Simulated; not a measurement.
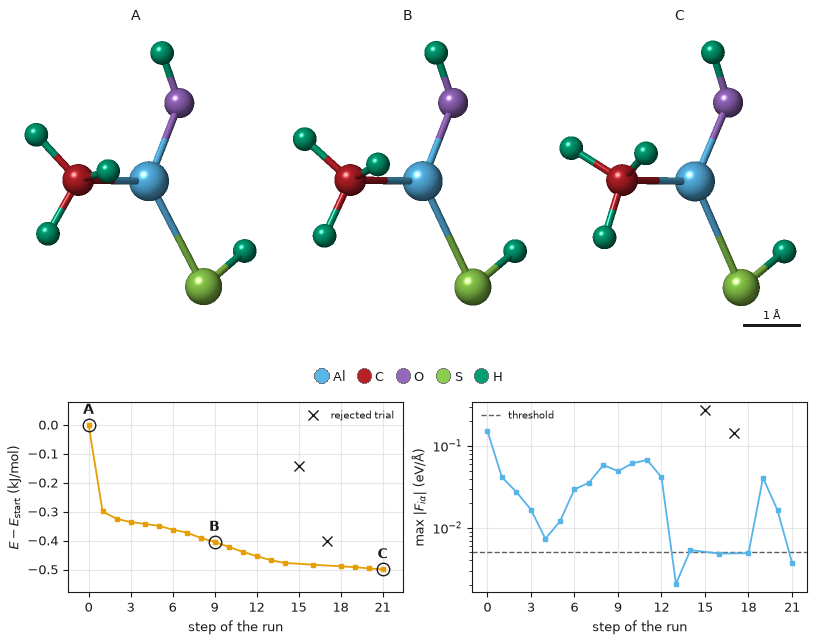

Frames of a relaxation of CH5AlOS, marked on the history of the run. A ball-and-stick model, seen from a free direction.

It is one of the separated products of a reaction.

Computed with RKS PBE0-D4/def2-TZVP.

Input file:
```yaml
crystal:
  periodic: [false, false, false]
  atoms:
    - {symbol: Al, position_ang: [-0.919806, -0.744264, 0.006485]}
    - {symbol: C, position_ang: [-0.153271, -0.819144, -1.775574]}
    - {symbol: O, position_ang: [-2.094825, 0.376600, 0.508531]}
    - {symbol: S, position_ang: [-0.421163, -2.259865, 1.500014]}
    - {symbol: H, position_ang: [0.843685, -1.267339, -1.759276]}
    - {symbol: H, position_ang: [-0.071792, 0.172039, -2.229369]}
    - {symbol: H, position_ang: [-0.772957, -1.432117, -2.437766]}
    - {symbol: H, position_ang: [-2.439168, 1.068066, -0.053658]}
    - {symbol: H, position_ang: [-1.258595, -1.720257, 2.403145]}
basis:
  gaussian: {orbitals: def2-TZVP}
hamiltonian: {xc: pbe0, dispersion: d4}
relax: {f_tol: 0.005, max_steps: 200}
```

Launched with:
```bash
dft run in.yaml --threads 8 --pin off --events-out ev --progress --plain --max-ram 19148MiB
```

What happens along the run?

Answer. The largest moves after the best rigid fit, 0.34 Å, are those of H6 and H7. Largest moves by element: H 0.34 Å, S 0.16 Å, O 0.12 Å, Al 0.04 Å, C 0.01 Å. Among other motions, groups turn about Al1–C2 by about 25°. After 19 accepted moves (21 points after the start) the energy has fallen by 0.50 kJ/mol. The largest force component goes from 0.15 to 0.0038 eV/Å. The line search rejected the trial steps at points 15, 17 of the run, counted from 0. The forces were under the threshold at step 13 (counted from 0), but the run went on from there. Cost: 23 s on 8 threads of Arm Neoverse V2 (shared host). From step 0 to 9: H atoms move most (0.12 Å), energy −0.40 kJ/mol. From step 9 to 21: H atoms move most (0.21 Å), energy −0.09 kJ/mol.
